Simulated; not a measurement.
# CaH4 (one pair in eight cells): single point

Aim: for CaH4 (one pair in eight cells), 4 runs in a chain (single point).

Method: DFT r2SCAN, scalar-relativistic, plane waves, PAW.

### 1 The structure to begin with

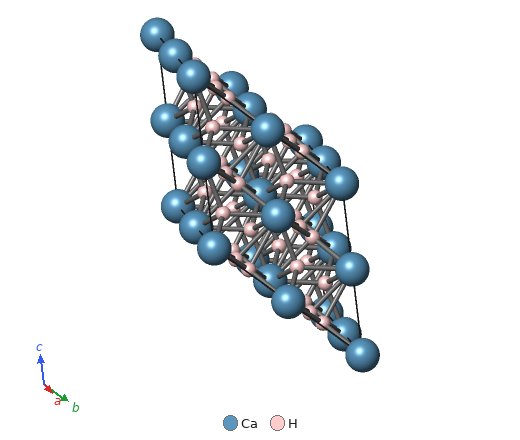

The starting structure, seen slightly off an axis (calcium blue, hydrogen pink). Atoms on the faces are drawn again on the opposite ones.

Structure file:

```
Ca H
1.0
    -3.35741    3.35741    5.49325
     3.35741   -3.35741    5.49325
     3.35741    3.35741   -5.49325
Ca H
8 32
Direct
  0.00000 0.00000 0.00000
  0.00000 0.00000 0.50000
  0.00000 0.50000 0.00000
  0.00000 0.50000 0.50000
  0.50000 0.00000 0.00000
  0.50000 0.00000 0.50000
  0.50000 0.50000 0.00000
  0.50000 0.50000 0.50000
  0.37500 0.12500 0.25000
  0.12500 0.37500 0.25000
  0.20387 0.20387 0.00000
  0.29613 0.29613 0.00000
  0.37500 0.12500 0.75000
  0.12500 0.37500 0.75000
  0.21525 0.21525 0.50000
  0.28475 0.28475 0.50000
  0.37500 0.62500 0.25000
  0.12500 0.87500 0.25000
  0.21525 0.71525 0.00000
  0.28475 0.78475 0.00000
  0.37500 0.62500 0.75000
  0.12500 0.87500 0.75000
  0.21525 0.71525 0.50000
  0.28475 0.78475 0.50000
  0.87500 0.12500 0.25000
  0.62500 0.37500 0.25000
  0.71525 0.21525 0.00000
  0.78475 0.28475 0.00000
  0.87500 0.12500 0.75000
  0.62500 0.37500 0.75000
  0.71525 0.21525 0.50000
  0.78475 0.28475 0.50000
  0.87500 0.62500 0.25000
  0.62500 0.87500 0.25000
  0.71525 0.71525 0.00000
  0.78475 0.78475 0.00000
  0.87500 0.62500 0.75000
  0.62500 0.87500 0.75000
  0.71525 0.71525 0.50000
  0.78475 0.78475 0.50000
```

### 2 Single point: CaH4 (one pair in eight cells), no spin

input.yaml reads:

```yaml
crystal:
  lattice:
    - [-3.3574063057, 3.3574063057, 5.4932487304]
    - [3.3574063057, -3.3574063057, 5.4932487304]
    - [3.3574063057, 3.3574063057, -5.4932487304]
  atoms:
    - { symbol: Ca, position: [0.0, 0.0, 0.0] }
    - { symbol: H, position: [0.375, 0.125, 0.25] }
    - { symbol: H, position: [0.125, 0.375, 0.25] }
    - { symbol: H, position: [0.2038732823, 0.2038732823, 0.0] }
    - { symbol: H, position: [0.2961267177, 0.2961267177, 0.0] }
    - { symbol: Ca, position: [0.0, 0.0, 0.5] }
    - { symbol: H, position: [0.375, 0.125, 0.75] }
    - { symbol: H, position: [0.125, 0.375, 0.75] }
    - { symbol: H, position: [0.2152508847, 0.2152508847, 0.5] }
    - { symbol: H, position: [0.2847491153, 0.2847491153, 0.5] }
    - { symbol: Ca, position: [0.0, 0.5, 0.0] }
    - { symbol: H, position: [0.375, 0.625, 0.25] }
    - { symbol: H, position: [0.125, 0.875, 0.25] }
    - { symbol: H, position: [0.2152508847, 0.7152508847, 0.0] }
    - { symbol: H, position: [0.2847491153, 0.7847491153, 0.0] }
    - { symbol: Ca, position: [0.0, 0.5, 0.5] }
    - { symbol: H, position: [0.375, 0.625, 0.75] }
    - { symbol: H, position: [0.125, 0.875, 0.75] }
    - { symbol: H, position: [0.2152508847, 0.7152508847, 0.5] }
    - { symbol: H, position: [0.2847491153, 0.7847491153, 0.5] }
    - { symbol: Ca, position: [0.5, 0.0, 0.0] }
    - { symbol: H, position: [0.875, 0.125, 0.25] }
    - { symbol: H, position: [0.625, 0.375, 0.25] }
    - { symbol: H, position: [0.7152508847, 0.2152508847, 0.0] }
    - { symbol: H, position: [0.7847491153, 0.2847491153, 0.0] }
    - { symbol: Ca, position: [0.5, 0.0, 0.5] }
    - { symbol: H, position: [0.875, 0.125, 0.75] }
    - { symbol: H, position: [0.625, 0.375, 0.75] }
    - { symbol: H, position: [0.7152508847, 0.2152508847, 0.5] }
    - { symbol: H, position: [0.7847491153, 0.2847491153, 0.5] }
    - { symbol: Ca, position: [0.5, 0.5, 0.0] }
    - { symbol: H, position: [0.875, 0.625, 0.25] }
    - { symbol: H, position: [0.625, 0.875, 0.25] }
    - { symbol: H, position: [0.7152508847, 0.7152508847, 0.0] }
    - { symbol: H, position: [0.7847491153, 0.7847491153, 0.0] }
    - { symbol: Ca, position: [0.5, 0.5, 0.5] }
    - { symbol: H, position: [0.875, 0.625, 0.75] }
    - { symbol: H, position: [0.625, 0.875, 0.75] }
    - { symbol: H, position: [0.7152508847, 0.7152508847, 0.5] }
    - { symbol: H, position: [0.7847491153, 0.7847491153, 0.5] }
scf:
  occupations: { method: gaussian, width: 0.03 }
output:
  forces: true
  stress: true
  eigenvalues: true
  write_density: true
  write_potential: true
  elf: true
  volumetric_format: npy
hamiltonian:
  xc: r2scan
basis:
  ecutwfc: 600
kpoints:
  mp_grid: { grid: [5, 5, 5] }
```

Command:

```bash
$ dft run input.yaml --threads 4 --pin off --max-ram 10240MiB --backend cpu --events-out ev --progress --plain --runs-dir out
```

Standard output:

```text
Warning: RAYON_NUM_THREADS=4 ignored (pool sized by the plan → 4); use --threads N
Engine: dft, x86_64-unknown-linux-gnu
Pseudopotentials: kind: paw
Pseudopotential: Ca, paw, valence charge 10, recommended cutoff 500 eV (meta_gga), Ca.paw
Pseudopotential: H, paw, valence charge 1, recommended cutoff 500 eV (meta_gga), H.paw
Functional definition: r2SCAN
  parameter k0 = 0.174
  parameter k1 = 0.065
  parameter a1 = 4.9479
  exchange = r2scan_x(k0 = k0, k1 = k1, a1 = a1)
  correlation = r2scan_c
Crystal: 40 atoms, lattice volume = 247.683 Å³
Basis set: ecut = 600 eV, 8281 PW (Γ), exchange–correlation on 240×240×240 points (64 copies of the dense FFT grid, shifted against one another)
Bands: 96, of which v1, the nominal top of the filled ones, is band 56 counted from 1 (55 counted from 0)
Symmetry: 16 space group operations
Space group: I4/mmm (ITA 139), of the structure as read, at distance tolerance 6.3e-5 Å
k-points: 18 of 125
Non-local potential: Ca, projectors of the file, l = 0: 3, l = 1: 2, l = 2: 2
Non-local potential: H, projectors of the file, l = 0: 2, l = 1: 1
PAW form: soft (Blöchl's): semilocal exchange-correlation on the pseudo side does not see the compensation charge
PAW frozen core: Ca, regenerated for the run's functional (the file was generated under x = pbe(κ = 0.804, μ = 0.2195149727645171), c = pbe(β = 0.06672455060314922))
PAW one-centre angular grid: Ca, 302 points (default); XC on 160 Gauss nodes
PAW one-centre angular grid: H, 302 points (default); XC on 160 Gauss nodes
Initial density: superposition of atomic densities (neutral atoms: chi_scale 0, normalization atom), corrected by the library's trained network
Initial wavefunctions: pseudopotential atomic-orbital guess
Functional: x = r2scan, c = r2scan; τ floored in thin density (d = 2e-4 eV/Å³)
SCF iter   1: F=—  HF=-15088.683791 eV  |F-HF|=—  |Δ(HF+E_count)|=         —  Δρ=1.14e-2  dr2=2.59e-1  dr2_τ=2.53e-1  ethr=1.77e-3  ⟨swp⟩=8.3  Hψ=9597  notcnv=0  defer=168
preconditioner: auto → Resta (q_TF=auto, 2.390 Å⁻¹)  ε∞=2.4  [insulator: Δε(μ)=0.770 eV  Ē_g=19.262 eV  σ=0.030 eV  W_gap=1.00  n_scr=60 (ndim 8)  ℏωp=23.1 eV  f_vac=0.000  D(μ)=0.00/eV (n_scr^D=0)  ε∞_Penn≈2.4]
SCF iter   2: F=—  HF=-15089.317818 eV  |F-HF|=—  |Δ(HF+E_count)|=   6.34e-1  Δρ=7.57e-3  dr2=1.15e-1  dr2_τ=1.79e-3  ethr=2.32e-4  ⟨swp⟩=2.8  Hψ=3018  notcnv=0  defer=605
SCF iter   3: F=—  HF=-15089.308518 eV  |F-HF|=—  |Δ(HF+E_count)|=   9.30e-3  Δρ=2.64e-3  dr2=1.29e-2  dr2_τ=1.08e-3  ethr=1.02e-4  ⟨swp⟩=3.0  Hψ=1729  notcnv=0  defer=605
SCF iter   4: F=—  HF=-15089.308537 eV  |F-HF|=—  |Δ(HF+E_count)|=   1.85e-5  Δρ=5.63e-4  dr2=4.46e-4  dr2_τ=2.38e-5  ethr=1.15e-5  ⟨swp⟩=2.0  Hψ=1638  notcnv=0  defer=605
SCF iter   5: F=—  HF=-15089.308532 eV  |F-HF|=—  |Δ(HF+E_count)|=   4.88e-6  Δρ=5.86e-5  dr2=6.43e-6  dr2_τ=9.56e-7  ethr=3.98e-7  ⟨swp⟩=2.9  Hψ=1922  notcnv=0  defer=605
SCF iter   6: F=—  HF=-15089.308755 eV  |F-HF|=—  |Δ(HF+E_count)|=   2.24e-4  Δρ=1.62e-5  dr2=4.52e-7  dr2_τ=2.77e-8  ethr=5.74e-9  ⟨swp⟩=2.7  Hψ=2683  notcnv=0  defer=605
SCF iter   7: F=-15089.308756 eV  HF=-15089.308756 eV  |F-HF|=1.06e-8  |Δ(HF+E_count)|=   1.99e-7  Δρ=5.87e-6  dr2=7.40e-8  dr2_τ=3.23e-9  ethr=8.93e-11  ⟨swp⟩=18.8  Hψ=14401  notcnv=0
SCF 1 converged in 7 iterations: F = -15089.308756 eV  dr2 = 7.40e-8
SCF converged after 7 iterations
Free energy (F): -15089.308756 eV
Harris-Foulkes:  -15089.308756 eV  (|F-HF|=1.06e-8)
Internal energy: -15089.308756 eV  (E = F + TS)
E sigma→0 (E₀):  -15089.308756 eV
Fermi energy:    9.104590 eV
--- Per-component energies (eV) ---
  E_band       = -1039.882633
  E_kinetic    = 2749.354826
  E_local      = -5322.952012  (includes V_loc(G=0)·N_el)
  E_nonlocal   = 559.432919
  E_hartree    = 1692.604833
  E_xc         = -1421.403766
  E_vxc        = -2005.523066  (∫ρ·V_xc dr)
  E_paw        = -6930.644897  (= ΣΔE_a)
  E_vpaw       = -516.264315  (= ΣTr[D̂ρ^β])
  E_aug_tail   = -0.001739  (compensation charges beyond the density's cutoff)
  E_vtau       = 110.865321  (kinetic-family band-sum trace: ∫τ·v_τ [+ j·A + Jᵃ·Aᵃ] dr)
  E_ewald      = -6413.933597
  E_core_change = -1.765322  (= ΣΔE_core)
  E_smearing   = -0.000000  (= −TS)
  E_closure    = 0.000000  (closes the sum)
  Σ components = -15089.308756   (vs F -15089.308756, Δ=0.00e0)
--- Forces (eV/Å), atoms counted from 1 ---
  atom   1  Ca    -0.00000000    -0.00000000    -0.11611116
  atom   2  H      0.00000000    -0.01270703    -0.02040799
  atom   3  H     -0.01270703    -0.00000000    -0.02040799
  atom   4  H      0.00000000     0.00000000     3.28798642
  atom   5  H      0.00000000     0.00000000    -3.28798642
  atom   6  Ca     0.12790469     0.12790469     0.00000000
  atom   7  H      0.01270703     0.00000000     0.02040799
  atom   8  H      0.00000000     0.01270703     0.02040799
  atom   9  H      0.00586382     0.00586382    -0.01544330
  atom  10  H     -0.00586382    -0.00586382     0.01544330
  atom  11  Ca    -0.12790469     0.12790469    -0.00000000
  atom  12  H     -0.01270703    -0.00000000     0.02040799
  atom  13  H      0.00000000     0.00780699     0.00145246
  atom  14  H     -0.00586382     0.00586382    -0.01544330
  atom  15  H      0.00586382    -0.00586382     0.01544330
  atom  16  Ca    -0.00000000    -0.00000000     0.00000000
  atom  17  H     -0.00000000    -0.00780699    -0.00145246
  atom  18  H      0.01270703     0.00000000    -0.02040799
  atom  19  H      0.00000000    -0.00000000     0.02787198
  atom  20  H     -0.00000000    -0.00000000    -0.02787198
  atom  21  Ca     0.12790469    -0.12790469     0.00000000
  atom  22  H      0.00780699     0.00000000     0.00145246
  atom  23  H     -0.00000000    -0.01270703     0.02040799
  atom  24  H      0.00586382    -0.00586382    -0.01544330
  atom  25  H     -0.00586382     0.00586382     0.01544330
  atom  26  Ca     0.00000000     0.00000000     0.00000000
  atom  27  H      0.00000000     0.01270703    -0.02040799
  atom  28  H     -0.00780699    -0.00000000    -0.00145246
  atom  29  H      0.00000000     0.00000000     0.02787198
  atom  30  H      0.00000000     0.00000000    -0.02787198
  atom  31  Ca     0.00000000     0.00000000     0.11611116
  atom  32  H     -0.00000000     0.00780699    -0.00145246
  atom  33  H      0.00780699    -0.00000000    -0.00145246
  atom  34  H     -0.00000000    -0.00000000     0.01000920
  atom  35  H      0.00000000     0.00000000    -0.01000920
  atom  36  Ca    -0.12790469    -0.12790469     0.00000000
  atom  37  H     -0.00780699    -0.00000000     0.00145246
  atom  38  H     -0.00000000    -0.00780699     0.00145246
  atom  39  H     -0.00586382    -0.00586382    -0.01544330
  atom  40  H      0.00586382     0.00586382     0.01544330
  max |Σ_I F_I| component: 7.82e-16 eV/Å
--- Stress (GPa, compression-positive) ---
       24.567811       0.000000       0.000000
        0.000000      24.567811      -0.000000
        0.000000       0.000000      23.493674
  P = ⅓ Tr σ = 24.2098 GPa (242.098 kbar)
--- Band table (eV; the first three rows and the last of 18) ---
  k-point 0: bands = ["-33.1953", "-33.1306", "-33.1251", "-33.1230", "-33.1094", "-33.1094", "-33.0906", "-33.0723", "-13.8519", "-13.8519", "-13.8442", "-13.8276", "-13.7481", "-13.7437", "-13.7437", "-13.4739", "-13.4739", "-13.3241", "-13.3055", "-13.2953", "-13.2904", "-13.2901", "-13.2901", "-13.2839", "-13.2839", "-13.2079", "-13.2079", "-13.1946", "-13.1926", "-13.1815", "-13.1815", "-13.1776", "-3.4209", "-1.4611", "-1.4326", "-1.2877", "-1.0358", "-1.0348", "-1.0348", "-0.0807", "2.7107", "2.8409", "2.8419", "2.8419", "3.1642", "4.1648", "4.1648", "5.0740", "5.0740", "5.3613", "6.8195", "6.9320", "6.9320", "6.9373", "7.3482", "8.6525", "9.8480", "10.2362", "10.2626", "10.2626", "11.3542", "11.3932", "11.7899", "11.8931", "11.8986", "11.9089", "11.9089", "12.1070", "12.1070", "13.6924", "14.0192", "14.1558", "14.2496", "14.6610", "14.6710", "14.6710", "14.8167", "14.8198", "14.8198", "14.8283", "14.9073", "14.9891", "14.9930", "14.9930", "15.0850", "15.2615", "15.2615", "15.2988", "15.3715", "15.3715", "15.6669", "15.7933", "15.9027", "15.9284", "16.0114", "16.0114"]
  k-point 1: bands = ["-33.1845", "-33.1310", "-33.1255", "-33.1186", "-33.1097", "-33.1097", "-33.0984", "-33.0789", "-13.7921", "-13.7918", "-13.7849", "-13.7696", "-13.7109", "-13.7075", "-13.7017", "-13.4726", "-13.4466", "-13.3584", "-13.3347", "-13.3256", "-13.3046", "-13.3013", "-13.2991", "-13.2967", "-13.2954", "-13.2580", "-13.2476", "-13.2465", "-13.2359", "-13.2193", "-13.2100", "-13.2039", "-3.1494", "-1.4755", "-1.3319", "-1.2764", "-1.2125", "-1.2117", "-1.2108", "-0.2158", "3.0316", "3.1969", "3.1975", "3.2417", "3.2486", "3.9882", "4.4055", "5.0825", "5.0935", "5.3233", "6.4346", "6.4491", "6.4537", "6.5099", "6.9220", "7.6987", "10.2263", "10.6420", "10.6718", "10.6776", "11.2927", "11.5055", "11.6140", "12.2552", "12.4669", "12.4719", "12.4825", "12.5425", "13.2789", "13.3456", "13.4354", "13.4711", "13.9571", "14.0015", "14.3306", "14.3401", "14.4150", "14.4461", "14.4544", "14.4580", "14.7382", "14.8628", "14.9631", "14.9635", "14.9673", "15.0339", "15.1597", "15.3057", "15.3081", "15.4234", "15.4366", "15.8932", "16.0044", "16.3380", "16.4323", "16.5021"]
  k-point 2: bands = ["-33.1566", "-33.1315", "-33.1260", "-33.1230", "-33.1102", "-33.1102", "-33.1068", "-33.0924", "-13.6521", "-13.6504", "-13.6471", "-13.6357", "-13.6067", "-13.6004", "-13.5907", "-13.4667", "-13.4547", "-13.4503", "-13.4373", "-13.3997", "-13.3964", "-13.3927", "-13.3881", "-13.3745", "-13.3733", "-13.2837", "-13.2760", "-13.2727", "-13.2712", "-13.2708", "-13.2663", "-13.2338", "-2.4898", "-1.8160", "-1.4663", "-1.4637", "-1.4629", "-1.2653", "-1.1206", "-0.3272", "3.3235", "3.6240", "3.8340", "3.9274", "3.9279", "4.0796", "5.1181", "5.1508", "5.2369", "5.3862", "5.5911", "5.6038", "5.6078", "5.6565", "6.2109", "6.2631", "10.6023", "11.1427", "11.2531", "11.3391", "11.3623", "11.3741", "11.9786", "12.0748", "12.1017", "12.7726", "12.8081", "13.1942", "13.4106", "13.4127", "13.4325", "13.4533", "13.4939", "13.6303", "13.6440", "13.7942", "13.8088", "14.5757", "14.6731", "14.9142", "14.9567", "15.0477", "15.0677", "15.1081", "15.1118", "15.1315", "15.1352", "15.1798", "15.5223", "15.8814", "15.9390", "16.1190", "16.3255", "16.4446", "16.4789", "16.4811"]
  k-point 17: bands = ["-33.1647", "-33.1460", "-33.1374", "-33.1241", "-33.1083", "-33.1060", "-33.0942", "-33.0758", "-13.7446", "-13.7240", "-13.7109", "-13.6749", "-13.6489", "-13.6284", "-13.5840", "-13.5617", "-13.5155", "-13.5011", "-13.4872", "-13.3946", "-13.3759", "-13.3252", "-13.3129", "-13.3087", "-13.2714", "-13.2527", "-13.2448", "-13.2434", "-13.2269", "-13.2213", "-13.2184", "-13.1797", "-2.3294", "-2.2089", "-1.7280", "-1.2877", "-1.2690", "-1.2548", "-1.0842", "-0.3058", "3.7111", "4.1554", "4.2467", "4.3591", "4.3845", "4.3982", "4.5686", "4.7679", "4.7703", "4.8459", "4.9355", "4.9654", "5.0750", "5.5438", "6.3379", "6.3551", "9.7250", "10.0937", "12.1094", "12.2947", "12.3093", "12.5193", "12.6046", "12.9086", "12.9213", "12.9985", "13.0434", "13.0448", "13.0562", "13.0883", "13.2967", "13.3110", "13.3313", "13.3411", "13.5388", "14.3000", "14.3740", "14.4459", "14.4643", "14.8246", "14.8379", "14.8641", "14.8754", "14.9292", "15.4064", "15.4235", "15.6515", "15.6548", "15.6992", "15.7849", "15.8019", "15.8184", "16.0778", "16.2759", "16.2990", "16.3942"]
```

It took 40 s on 4 threads of AMD EPYC 7R43 (Zen 3), shared host; peak memory 2.1 GiB.

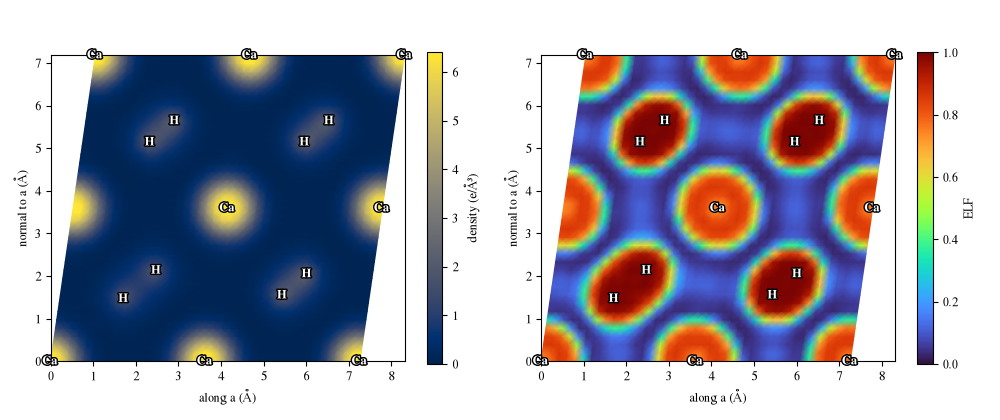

Density (left) and ELF (right) in a lattice plane of the grid's cell (edges 7.26 and 7.26 Å, at 0.000 of the third edge), which holds Ca and H. Only atoms in the plane are labelled. Both are smooth fields of the valence electrons: close to the nuclei they are not physical.

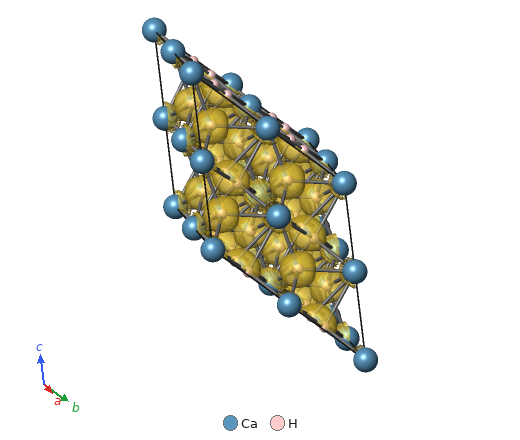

Surface of ELF = 0.85, drawn in one cell.

The highest ELF values outside the cores: 1.00 at H.

### 3 Single point

Against the reference cell of the series, 2 atoms are moved.

input.yaml, as its differences from that of step 2:

```diff
@@ -9,4 +9,4 @@
     - { symbol: H, position: [0.125, 0.375, 0.25] }
-    - { symbol: H, position: [0.2038732823, 0.2038732823, 0.0] }
-    - { symbol: H, position: [0.2961267177, 0.2961267177, 0.0] }
+    - { symbol: H, position: [0.1993222413, 0.1993222413, 0.0] }
+    - { symbol: H, position: [0.3006777587, 0.3006777587, 0.0] }
     - { symbol: Ca, position: [0.0, 0.0, 0.5] }
@@ -52,6 +52,2 @@
   eigenvalues: true
-  write_density: true
-  write_potential: true
-  elf: true
-  volumetric_format: npy
 hamiltonian:
```

Command:

```bash
$ dft run input.yaml --threads 4 --pin off --max-ram 10240MiB --backend cpu --events-out ev --progress --plain --runs-dir out
```

Standard output, shortened:

```text
Warning: RAYON_NUM_THREADS=4 ignored (pool sized by the plan → 4); use --threads N
[...]
[... 4 set-up lines as earlier in the session ...]
[...]
Crystal: 40 atoms, lattice volume = 247.683 Å³
Basis set: ecut = 600 eV, 8281 PW (Γ), exchange–correlation on 240×240×240 points (64 copies of the dense FFT grid, shifted against one another)
Bands: 96, of which v1, the nominal top of the filled ones, is band 56 counted from 1 (55 counted from 0)
[... 2 set-up lines as earlier in the session ...]
k-points: 18 of 125
[...]
SCF converged after 7 iterations
Free energy (F): -15088.967874 eV
[...]
E sigma→0 (E₀):  -15088.967874 eV
Fermi energy:    9.011578 eV
[...]
--- Forces (eV/Å), atoms counted from 1 ---
  atom   1  Ca     0.00000000    -0.00000000    -0.18052859
  atom   2  H      0.00000000    -0.01896786    -0.02856108
  atom   3  H     -0.01896786    -0.00000000    -0.02856108
  atom   4  H     -0.00000000    -0.00000000     3.48175935
  atom   5  H      0.00000000     0.00000000    -3.48175935
  atom   6  Ca     0.18367577     0.18367577     0.00000000
  atom   7  H      0.01896786    -0.00000000     0.02856108
  atom   8  H     -0.00000000     0.01896786     0.02856108
[...]
--- Stress (GPa, compression-positive) ---
       24.370233       0.000000       0.000000
        0.000000      24.370233      -0.000000
       -0.000000       0.000000      23.469136
  P = ⅓ Tr σ = 24.0699 GPa (240.699 kbar)
--- Band table (eV; the first three rows and the last of 18) ---
[...]
```

Run time: 28 s. Hardware: 4 threads of AMD EPYC 7R43 (Zen 3), shared host; peak memory 2.1 GiB.

[end of part 1 of 2]
